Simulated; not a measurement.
## Run report: CH$_{5}$BOSi (charge −1), geometry relaxation

CH$_{5}$BOSi, charge −1, multiplicity 2, computed with B3LYP/def2-SVP, UKS.

The geometry comes from this level: PBE0-D4/def2-TZVP. Figures and captions count atoms from 1; the log counts them from 0 in places.

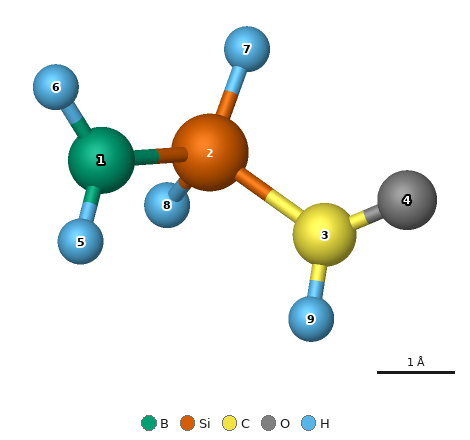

Figure 1. The structure as given in the input (ball-and-stick view, seen at a tilt; atoms are numbered from 1 in the order of the input).

### Input file
```yaml
crystal:
  periodic: [false, false, false]
  atoms:
    - {symbol: B, position_ang: [-0.950100, 0.850000, -1.073100]}
    - {symbol: Si, position_ang: [0.610800, -0.206000, -0.386500]}
    - {symbol: C, position_ang: [0.330600, -0.553700, 1.494500]}
    - {symbol: O, position_ang: [1.022800, -0.098400, 2.365800]}
    - {symbol: H, position_ang: [-2.057600, 0.518200, -0.767000]}
    - {symbol: H, position_ang: [-0.828800, 1.799400, -1.786900]}
    - {symbol: H, position_ang: [1.958100, 0.387600, -0.570700]}
    - {symbol: H, position_ang: [0.542000, -1.540900, -1.055900]}
    - {symbol: H, position_ang: [-0.539200, -1.202400, 1.762900]}
basis:
  gaussian:
    orbitals: def2-SVP
total_charge: -1
magnetization:
  spin_polarized: true
  initial_magnetization: 1
hamiltonian:
  xc: {name: B3LYP}
relax: {}
```

Hardware: 1 thread of Arm Neoverse V1, 112 GiB of memory available, shared host.

Launched with:
```bash
dft run molecule.yaml --threads 1 --pin off --max-ram 3480MiB --events-out events.jsonl --progress --plain --runs-dir runs
```

### Output
```
The last accepted step is kept in runs//last_step.txt (removed where the run ends without a failure and the disk answers)
Functional definition: B3LYP
  name "B3LYP"
  parameter a0 = 0.2
  parameter ax = 0.72
  parameter ac = 0.81
  exchange = (1 - a0 - ax)*slater_x + ax*b88_x + a0*exact_x
  correlation = (1 - ac)*vwn_rpa_c + ac*lyp_c
918 factors; integrals over basis functions are off by at most 3.4e-4 eV
mean field evaluation 1: about -11709.4860 eV, gradient 2.1e1 eV
mean field evaluation 2: about -11697.2281 eV, gradient 4.3e1 eV
mean field evaluation 4: about -11713.3458 eV, gradient 5.0e0 eV
mean field evaluation 8: about -11713.4590 eV, gradient 3.3e-1 eV
mean field evaluation 16: about -11713.4602 eV, gradient 1.2e-3 eV
mean field -11713.46016352 eV, -430.4617213408 hartree, gradient 2.7e-5 eV, S^2 0.754560; 0 other end points of the search recorded, 0 dependent functions left out
the calculation of the forces begins
reference -11713.46042967 eV, -430.4617311216 hartree; 20, 19 occupied and 65, 66 virtual orbitals, 918 factors
relax step   1: F+E_penalty+E_count = -11713.46016352 eV  Δ(F+E_penalty+E_count) = +0.000e0 eV  max|allowed force component| = 1.736e0 eV/Å  Δτ_max = 0.0000 Å  (34 SCF iters, accepted)
these checks for a lower state are left out or cut short: starts, cluster_reference, orbital_swaps, neighbouring_geometries, increment
918 factors; integrals over basis functions are off by at most 3.9e-4 eV
mean field -11713.34148609 eV, -430.4573600259 hartree, gradient 1.7e-5 eV, S^2 0.756772; 0 other end points of the search recorded, 0 dependent functions left out
[... from here on the field's lines of each further geometry are left out, up to the last ...]
relax step   2: F+E_penalty+E_count = -11713.34148609 eV  Δ(F+E_penalty+E_count) = +1.187e-1 eV  max|allowed force component| = 2.654e0 eV/Å  Δτ_max = 0.1949 Å  (40 SCF iters, rejected (line search))
relax step   3: F+E_penalty+E_count = -11713.62125777 eV  Δ(F+E_penalty+E_count) = -1.611e-1 eV  max|allowed force component| = 7.278e-1 eV/Å  Δτ_max = 0.0960 Å  (35 SCF iters, accepted)
relax step   4: F+E_penalty+E_count = -11713.66859587 eV  Δ(F+E_penalty+E_count) = -4.734e-2 eV  max|allowed force component| = 4.707e-1 eV/Å  Δτ_max = 0.1000 Å  (35 SCF iters, accepted)
relax step   5: F+E_penalty+E_count = -11713.70510289 eV  Δ(F+E_penalty+E_count) = -3.651e-2 eV  max|allowed force component| = 2.266e-1 eV/Å  Δτ_max = 0.1500 Å  (34 SCF iters, accepted)
relax step   6: F+E_penalty+E_count = -11713.72775647 eV  Δ(F+E_penalty+E_count) = -2.265e-2 eV  max|allowed force component| = 1.122e-1 eV/Å  Δτ_max = 0.2000 Å  (35 SCF iters, accepted)
relax step   7: F+E_penalty+E_count = -11713.73311533 eV  Δ(F+E_penalty+E_count) = -5.359e-3 eV  max|allowed force component| = 1.498e-1 eV/Å  Δτ_max = 0.0822 Å  (34 SCF iters, accepted)
relax step   8: F+E_penalty+E_count = -11713.73941362 eV  Δ(F+E_penalty+E_count) = -6.298e-3 eV  max|allowed force component| = 1.767e-1 eV/Å  Δτ_max = 0.0832 Å  (33 SCF iters, accepted)
relax step   9: F+E_penalty+E_count = -11713.73925718 eV  Δ(F+E_penalty+E_count) = +1.564e-4 eV  max|allowed force component| = 1.073e-1 eV/Å  Δτ_max = 0.1133 Å  (35 SCF iters, rejected (line search))
relax step  10: F+E_penalty+E_count = -11713.74361107 eV  Δ(F+E_penalty+E_count) = -4.197e-3 eV  max|allowed force component| = 1.203e-1 eV/Å  Δτ_max = 0.0566 Å  (34 SCF iters, accepted)
relax step  11: F+E_penalty+E_count = -11713.74463365 eV  Δ(F+E_penalty+E_count) = -1.023e-3 eV  max|allowed force component| = 1.532e-1 eV/Å  Δτ_max = 0.0773 Å  (34 SCF iters, accepted)
relax step  12: F+E_penalty+E_count = -11713.74686582 eV  Δ(F+E_penalty+E_count) = -2.232e-3 eV  max|allowed force component| = 4.928e-2 eV/Å  Δτ_max = 0.0242 Å  (37 SCF iters, accepted)
relax step  13: F+E_penalty+E_count = -11713.74648464 eV  Δ(F+E_penalty+E_count) = +3.812e-4 eV  max|allowed force component| = 1.106e-1 eV/Å  Δτ_max = 0.0158 Å  (35 SCF iters, rejected (line search))
relax step  14: F+E_penalty+E_count = -11713.74698147 eV  Δ(F+E_penalty+E_count) = -1.157e-4 eV  max|allowed force component| = 3.337e-2 eV/Å  Δτ_max = 0.0076 Å  (30 SCF iters, accepted)
the calculation of the forces begins
reference -11713.74737294 eV, -430.4722760925 hartree; 20, 19 occupied and 65, 66 virtual orbitals, 918 factors
relax step  15: F+E_penalty+E_count = -11713.74710140 eV  Δ(F+E_penalty+E_count) = -1.199e-4 eV  max|allowed force component| = 3.763e-3 eV/Å  Δτ_max = 0.0090 Å  (30 SCF iters, accepted)
918 factors; integrals over basis functions are off by at most 5.0e-4 eV
mean field evaluation 128: about -11713.7458 eV, gradient 3.1e-1 eV
```

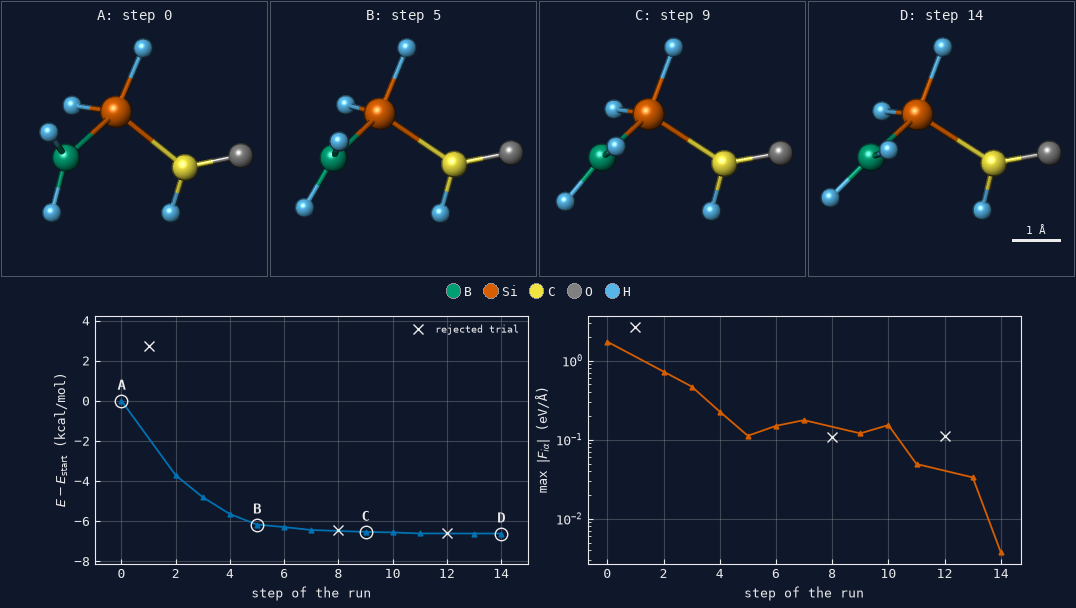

Figure 2. Frames of the relaxation (ball-and-stick view, seen at a tilt) above the curves, on which the letters mark them (the first geometry is step 0 here and step 1 in the log).

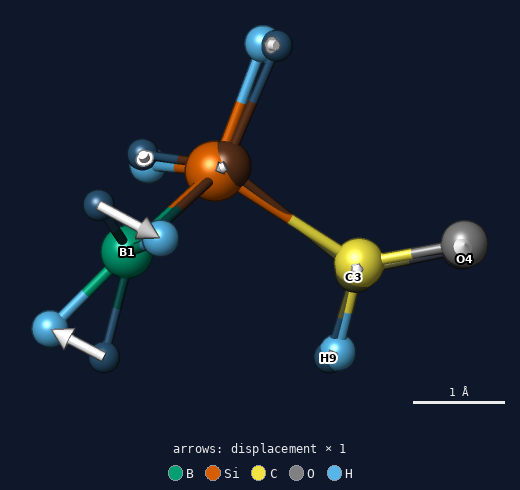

Figure 3. Start (faint) and end (solid) with the displacements as white arrows, at true length (ball-and-stick view, seen at a tilt). The two geometries are laid on each other by the best rigid fit. After 14 geometry steps the energy has fallen by 6.62 kcal/mol. The largest force component goes from 1.7 to 0.0038 eV/Å. The line search rejected the trial steps at points 1, 8, 12 (counted from 0) and went back. H6 moves most after the best rigid fit: 0.79 Å. By element the largest moves are H 0.79 Å, O 0.21 Å, Si 0.13 Å, C 0.11 Å, B 0.04 Å. Among the contacts that change: B1–Si2 2.006 → 1.969 Å, Si2–H7 1.484 → 1.516 Å, Si2–H8 1.495 → 1.522 Å, C3–H9 1.118 → 1.145 Å. Among the angles that change: B1–Si2–H8 106.3° → 115.5°, C3–Si2–H7 108.9° → 103.6°, H7–Si2–H8 110.1° → 105.1°. (Atoms are counted from 1 in the order of the input.)

```
mean field -11713.74710140 eV, -430.4722661136 hartree, gradient 1.6e-5 eV, S^2 0.756651; 1 other end points of the search recorded, 0 dependent functions left out
the calculation of the forces begins
reference -11713.74737294 eV, -430.4722760925 hartree; 20, 19 occupied and 65, 66 virtual orbitals, 918 factors
Total energy: -11713.74737294 eV, -430.4722760925 hartree
Atom 0 at    -0.964827     0.846958    -1.115309 Å, force     0.003763    -0.000307     0.001610 eV/Å
Atom 1 at     0.514526    -0.272718    -0.457146 Å, force     0.001663    -0.002778    -0.000287 eV/Å
Atom 2 at     0.420106    -0.478712     1.476107 Å, force    -0.001401    -0.001296     0.000625 eV/Å
Atom 3 at     1.059509     0.121224     2.329591 Å, force     0.002194     0.001643    -0.000992 eV/Å
Atom 4 at    -2.037763     0.344689    -1.408301 Å, force    -0.000865     0.001056    -0.001553 eV/Å
Atom 5 at    -0.880647     2.062474    -1.051493 Å, force    -0.001767    -0.000641    -0.000090 eV/Å
Atom 6 at     1.936645     0.193289    -0.697342 Å, force    -0.002600    -0.000172    -0.000479 eV/Å
Atom 7 at     0.491111    -1.724799    -0.914007 Å, force    -0.000362     0.003761     0.003051 eV/Å
Atom 8 at    -0.450060    -1.138606     1.821000 Å, force    -0.000624    -0.001265    -0.001885 eV/Å
Dipole moment:     0.351343    -0.465495     0.414441 e Å
```

### Trajectory as extended XYZ (Å, eV, eV/Å), 15 frames, from step=1 to step=15
```
9
Properties=species:S:1:pos:R:3:forces:R:3 step=1 energy=-11713.46016
B    -0.9501    0.8500   -1.0731    0.7099  -0.2470   0.3051
Si    0.6108   -0.2060   -0.3865   -1.7365   0.6456  -0.3959
C     0.3306   -0.5537    1.4945    0.3076  -0.4619  -1.6928
O     1.0228   -0.0984    2.3658    0.8202   0.7097   1.6834
H    -2.0576    0.5182   -0.7670   -0.5350  -0.2621   0.1589
H    -0.8288    1.7994   -1.7869    0.1345   0.5844  -0.2551
H     1.9581    0.3876   -0.5707    0.4646  -0.0573   0.0340
H     0.5420   -1.5409   -1.0559    0.5042  -0.6968   0.0071
H    -0.5392   -1.2024    1.7629   -0.6695  -0.2144   0.1553
9
Properties=species:S:1:pos:R:3:forces:R:3 step=2 energy=-11713.34149 accepted=F
B    -0.9789    0.8772   -1.0568    0.2212  -0.4314   0.1233
Si    0.5549   -0.2336   -0.4386    0.2288  -0.5351  -0.2977
C     0.4506   -0.6829    1.4530   -1.4500   2.6544   1.5699
O     0.9844   -0.0132    2.3635    0.0209  -1.4709  -1.0389
H    -2.0969    0.4963   -0.7716   -0.1296  -0.0149  -0.0401
H    -0.8434    1.9020   -1.6982    0.1115   0.1024   0.1618
H     1.9406    0.3300   -0.5786    0.1412   0.1088  -0.1374
H     0.7031   -1.6464   -1.0263   -0.0713   0.1179  -0.1291
H    -0.6257   -1.0755    1.7368    0.9274  -0.5313  -0.2116
9
Properties=species:S:1:pos:R:3:forces:R:3 step=3 energy=-11713.62126
B    -0.9641    0.8612   -1.0698    0.2532  -0.1656   0.1310
Si    0.5707   -0.2125   -0.4187   -0.4881   0.0176  -0.2303
C     0.3805   -0.5961    1.4768   -0.1789   0.7278   0.0172
O     1.0122   -0.0626    2.3799    0.1024  -0.2870   0.0697
H    -2.0832    0.5045   -0.7704   -0.2006  -0.0780   0.0035
H    -0.8241    1.8542   -1.7491    0.0658   0.2276   0.0254
H     1.9510    0.3603   -0.5772    0.1471  -0.0252  -0.0362
H     0.6193   -1.5970   -1.0457    0.2271  -0.2276   0.0399
H    -0.5739   -1.1582    1.7574    0.0720  -0.1896  -0.0202
9
Properties=species:S:1:pos:R:3:forces:R:3 step=4 energy=-11713.66860
B    -0.9680    0.8466   -1.0898    0.1901  -0.0342   0.0800
Si    0.5602   -0.2254   -0.4333   -0.3257   0.0016  -0.1813
C     0.3717   -0.5711    1.4687   -0.0739   0.4707   0.0802
O     1.0283   -0.0619    2.3684    0.0331  -0.1975   0.0163
H    -2.0920    0.4772   -0.8134   -0.1472  -0.0604  -0.0378
H    -0.8197    1.9093   -1.6658    0.0326   0.0731   0.0759
H     1.9435    0.3470   -0.5932    0.0990  -0.0144  -0.0337
H     0.6435   -1.6309   -1.0189    0.1358  -0.1367   0.0430
H    -0.5789   -1.1371    1.7604    0.0562  -0.1023  -0.0425
9
Properties=species:S:1:pos:R:3:forces:R:3 step=5 energy=-11713.70510
B    -0.9670    0.8549   -1.0773   -0.0556  -0.0979  -0.0095
Si    0.5551   -0.2301   -0.4405   -0.1853  -0.0402  -0.1211
C     0.3756   -0.5406    1.4740    0.0075   0.2266   0.0642
O     1.0398   -0.0538    2.3796   -0.0002  -0.0938  -0.0187
H    -2.1030    0.4082   -0.9452    0.1094   0.0683  -0.0492
H    -0.8171    1.9787   -1.5328    0.0017  -0.0253   0.1092
H     1.9458    0.3182   -0.6661    0.0110  -0.0124   0.0657
H     0.6337   -1.6639   -0.9687    0.0315  -0.0218   0.0303
H    -0.5742   -1.1178    1.7601    0.0799  -0.0034  -0.0708
9
Properties=species:S:1:pos:R:3:forces:R:3 step=6 energy=-11713.72776
B    -0.9712    0.8372   -1.0964   -0.0742   0.0257  -0.0370
Si    0.5323   -0.2591   -0.4600    0.1059   0.0441  -0.0288
C     0.3846   -0.5008    1.4608   -0.0233  -0.0951   0.0287
O     1.0797   -0.0344    2.3525    0.0160   0.0517  -0.0030
H    -2.0987    0.3630   -1.0919    0.0226   0.0397  -0.0402
H    -0.8293    2.0289   -1.3396    0.0017  -0.1122   0.0571
H     1.9277    0.2844   -0.6563    0.0453   0.0129  -0.0385
H     0.6320   -1.7075   -0.9458   -0.0657   0.0456   0.0300
H    -0.5686   -1.0579    1.7596   -0.0282  -0.0124   0.0317
9
Properties=species:S:1:pos:R:3:forces:R:3 step=7 energy=-11713.73312
B    -0.9735    0.8338   -1.0967    0.0632   0.0738  -0.0435
Si    0.5459   -0.2422   -0.4620   -0.0583  -0.1498   0.0291
C     0.3972   -0.4978    1.4593   -0.0095   0.0849  -0.0260
O     1.0570    0.0023    2.3578    0.0799   0.0479   0.1009
H    -2.0921    0.3544   -1.1683   -0.0078  -0.0368  -0.0163
H    -0.8396    2.0353   -1.2583   -0.0080   0.0153   0.0227
H     1.9555    0.2613   -0.7010   -0.0542   0.0088   0.0178
H     0.5782   -1.7050   -0.8935    0.0091   0.0025  -0.0841
H    -0.5400   -1.0883    1.7459   -0.0145  -0.0466  -0.0007
9
Properties=species:S:1:pos:R:3:forces:R:3 step=8 energy=-11713.73941
B    -0.9712    0.8306   -1.1048   -0.0230   0.1767  -0.0324
Si    0.5365   -0.2556   -0.4615   -0.0109  -0.0972   0.0073
C     0.4031   -0.4858    1.4657    0.0045  -0.0093  -0.0044
O     1.0719    0.0237    2.3537    0.0220   0.0434   0.0193
H    -2.0817    0.3361   -1.2488    0.0768   0.0378  -0.0068
H    -0.8459    2.0505   -1.1768   -0.0459  -0.1697   0.0126
H     1.9447    0.2468   -0.7055   -0.0233   0.0002   0.0191
H     0.5621   -1.7161   -0.9052   -0.0054   0.0337  -0.0231
H    -0.5308   -1.0763    1.7663    0.0052  -0.0156   0.0084
9
Properties=species:S:1:pos:R:3:forces:R:3 step=9 energy=-11713.73926 accepted=F
B    -0.9561    0.8611   -1.1092   -0.0593  -0.0812  -0.0307
Si    0.5285   -0.2482   -0.4527    0.0779   0.0252   0.0209
C     0.4235   -0.4773    1.4762   -0.1037  -0.0867  -0.0918
O     1.0735    0.0748    2.3521   -0.0421  -0.0141   0.0285
H    -2.0178    0.2977   -1.3341   -0.0021   0.0705  -0.0164
H    -0.9108    2.0776   -1.1315    0.0213   0.0228   0.0269
H     1.9635    0.1886   -0.6842   -0.0368   0.0006  -0.0276
H     0.4644   -1.6976   -0.9103    0.0373  -0.0195  -0.0043
H    -0.4801   -1.1230    1.7767    0.1073   0.0823   0.0945
9
Properties=species:S:1:pos:R:3:forces:R:3 step=10 energy=-11713.74361
B    -0.9652    0.8426   -1.1102   -0.0568   0.0031  -0.0155
Si    0.5213   -0.2680   -0.4579    0.0425   0.0312   0.0060
C     0.4098   -0.4854    1.4723    0.0522   0.0145   0.1013
O     1.0642    0.0656    2.3494   -0.0676  -0.0367  -0.1203
H    -2.0645    0.3422   -1.2975    0.0196   0.0392  -0.0119
H    -0.8508    2.0592   -1.1477   -0.0095  -0.0635   0.0134
H     1.9273    0.2323   -0.7005    0.0473  -0.0010   0.0055
H     0.5408   -1.7220   -0.9147   -0.0303   0.0132   0.0014
H    -0.4942   -1.1126    1.7899    0.0026   0.0001   0.0200
9
Properties=species:S:1:pos:R:3:forces:R:3 step=11 energy=-11713.74463
B    -0.9636    0.8422   -1.1179    0.0133   0.0234   0.0257
Si    0.5159   -0.2722   -0.4508   -0.0603  -0.0501  -0.1351
C     0.4090   -0.4878    1.4730    0.0530   0.0311  -0.0632
O     1.0679    0.1113    2.3112    0.0041   0.0121   0.1532
H    -2.0485    0.3461   -1.3730   -0.0081  -0.0060  -0.0135
H    -0.8662    2.0580   -1.0796   -0.0103   0.0016  -0.0027
H     1.9322    0.2084   -0.6819    0.0186   0.0037   0.0124
H     0.5085   -1.7194   -0.9254   -0.0002  -0.0088   0.0047
H    -0.4666   -1.1327    1.8275   -0.0102  -0.0071   0.0187
9
Properties=species:S:1:pos:R:3:forces:R:3 step=12 energy=-11713.74687
B    -0.9656    0.8460   -1.1146   -0.0148   0.0162  -0.0088
Si    0.5157   -0.2708   -0.4556   -0.0205  -0.0125  -0.0129
C     0.4197   -0.4805    1.4756    0.0350   0.0297   0.0493
O     1.0606    0.1178    2.3305   -0.0487  -0.0422  -0.0426
H    -2.0438    0.3446   -1.3967    0.0334   0.0134   0.0078
H    -0.8751    2.0628   -1.0672   -0.0088  -0.0209   0.0028
H     1.9368    0.1981   -0.6920    0.0034   0.0012  -0.0100
H     0.4914   -1.7226   -0.9143    0.0096   0.0030   0.0037
H    -0.4511   -1.1418    1.8173    0.0115   0.0120   0.0108
9
Properties=species:S:1:pos:R:3:forces:R:3 step=13 energy=-11713.74648 accepted=F
B    -0.9637    0.8463   -1.1141   -0.0172   0.0064  -0.0067
Si    0.5165   -0.2728   -0.4597   -0.0148  -0.0414   0.0659
C     0.4217   -0.4838    1.4784   -0.0542   0.0567  -0.1106
O     1.0496    0.1292    2.3300    0.0378  -0.0066   0.0499
H    -2.0415    0.3472   -1.3995    0.0238   0.0102   0.0046
H    -0.8733    2.0622   -1.0564   -0.0080  -0.0086   0.0002
H     1.9366    0.1960   -0.7015    0.0064  -0.0014   0.0014
H     0.4914   -1.7250   -0.9146    0.0076  -0.0008  -0.0109
H    -0.4487   -1.1453    1.8206    0.0185  -0.0146   0.0062
9
Properties=species:S:1:pos:R:3:forces:R:3 step=14 energy=-11713.74698
B    -0.9645    0.8473   -1.1160   -0.0053   0.0026  -0.0030
Si    0.5146   -0.2716   -0.4574   -0.0111  -0.0005   0.0179
C     0.4177   -0.4781    1.4771    0.0262  -0.0315  -0.0334
O     1.0583    0.1192    2.3312   -0.0046   0.0152   0.0124
H    -2.0403    0.3463   -1.4012    0.0016   0.0007  -0.0021
H    -0.8776    2.0631   -1.0600   -0.0003  -0.0018   0.0012
H     1.9358    0.1953   -0.6990    0.0022   0.0014   0.0055
H     0.4937   -1.7242   -0.9124   -0.0026   0.0006   0.0022
H    -0.4491   -1.1434    1.8206   -0.0062   0.0133  -0.0008
9
Properties=species:S:1:pos:R:3:forces:R:3 step=15 energy=-11713.74710
B    -0.9648    0.8470   -1.1153    0.0038  -0.0003   0.0016
Si    0.5145   -0.2727   -0.4571    0.0017  -0.0028  -0.0003
C     0.4201   -0.4787    1.4761   -0.0014  -0.0013   0.0006
O     1.0595    0.1212    2.3296    0.0022   0.0016  -0.0010
H    -2.0378    0.3447   -1.4083   -0.0009   0.0011  -0.0016
H    -0.8806    2.0625   -1.0515   -0.0018  -0.0006  -0.0001
H     1.9366    0.1933   -0.6973   -0.0026  -0.0002  -0.0005
H     0.4911   -1.7248   -0.9140   -0.0004   0.0038   0.0031
H    -0.4501   -1.1386    1.8210   -0.0006  -0.0013  -0.0019
```

### Key numbers

| quantity | value |
| --- | --- |
| outcome | converged |
| total energy | −430.472276 hartree |
| basis functions | 85 |
| largest force | 0.005 eV/Å |
| ⟨S²⟩ | 0.757 |
| SCF solution under orbital rotations | stable |
| wall time | 1.7 min |
| peak memory | 0.21 GiB |
